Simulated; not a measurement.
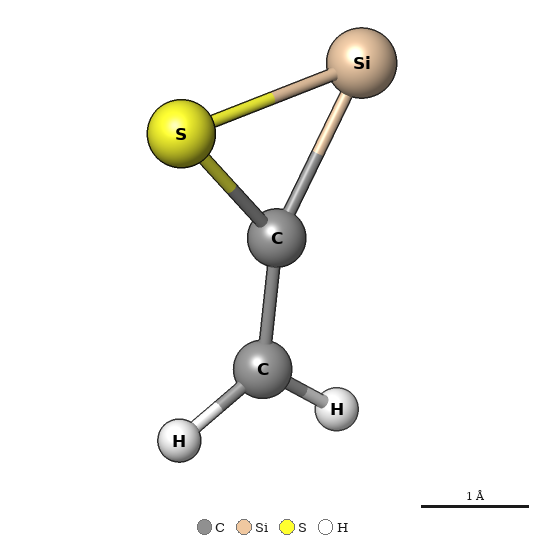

The picture comes from a calculation with the program.

A ball-and-stick model of a molecule.

Describe the molecule.

It has 6 atoms: 2 carbon, 2 hydrogen, 1 sulfur and 1 silicon (C₂H₂SSi). The point group is Cs. All atoms lie on one plane. Coordination, clear cases only: 1 C trigonal planar.

Run time: the PBE0-D4/def2-TZVP run behind this (6 atoms in its input) took 26 s (wall time) on 2 threads of Arm Neoverse V1. The host was shared, so the time is rough. The program was a development build.
